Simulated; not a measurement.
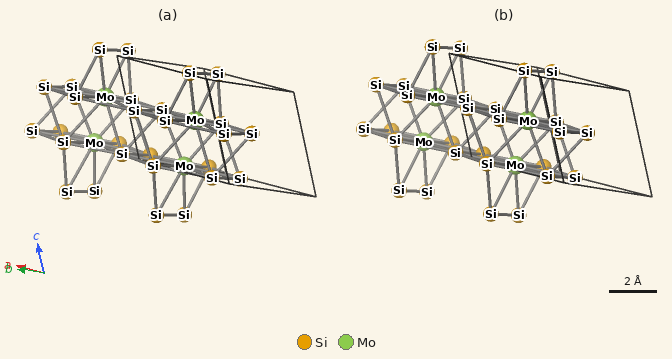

The structure of solid Si2Mo (built on the Al2Ru-70 type type) before (left) and after (right) a relaxation, at one scale.

A ball-and-stick model of the cell of the calculation, reduced to other axes, repeated 2 × 1 × 1 with one cell outlined, seen from a free direction. Lengths and directions refer to the drawn axes.

Case: shaken.

Computed with DFT, PBEsol, plane waves, PAW. (plane-wave cutoff 420 eV; k-point mesh 6 × 6 × 6; occupations fermi dirac; smearing width 0.05 eV; no spin polarisation; cell and atoms relaxed; force threshold 0.01 eV/Å; at most 120 steps)

Summarise the run.

Answer. Over 4 accepted moves (5 points after the start) the energy falls by 73.9 meV per atom. The largest force component goes from 1.8 to 0.00038 eV/Å. The pressure goes from 7.99 to 0.01 GPa. At 1 point the geometry stayed and the basis and grid were re-selected for the new cell (energy shift of 0.1 meV per atom at most each time). The largest move relative to the cell is that of a Si atom, 0.11 Å roughly along [−3 2 2]. Largest moves by element: Si 0.11 Å, Mo 0.10 Å. The volume changes by +2.3 %, with a 4.514 → 4.589 Å (+1.7 %), b 4.525 → 4.571 Å (+1.0 %), c 4.862 → 4.927 Å (+1.3 %), α 63.1° → 62.4°, γ 61.1° → 60.1°. Near-neighbour distances that change, for instance: Mo–Si 2.528 → 2.673 Å, Mo–Si 2.487 → 2.632 Å, Mo–Si 2.812 → 2.673 Å, Si–Si 2.531 → 2.663 Å. The space group (tolerance 0.01 Å) goes from P1 (No. 1) to Fddd (No. 70).

The PBEsol relaxation behind this (6 atoms in its input) took 79 s on 2 threads of Arm Neoverse V2, with a peak memory of 0.49 GiB. The command was `dft run input.yaml --threads 2 --pin off --max-ram 2211MiB --backend cpu --events-out ev --progress --plain --runs-dir out`. The host was shared with other jobs. The program was a development build.
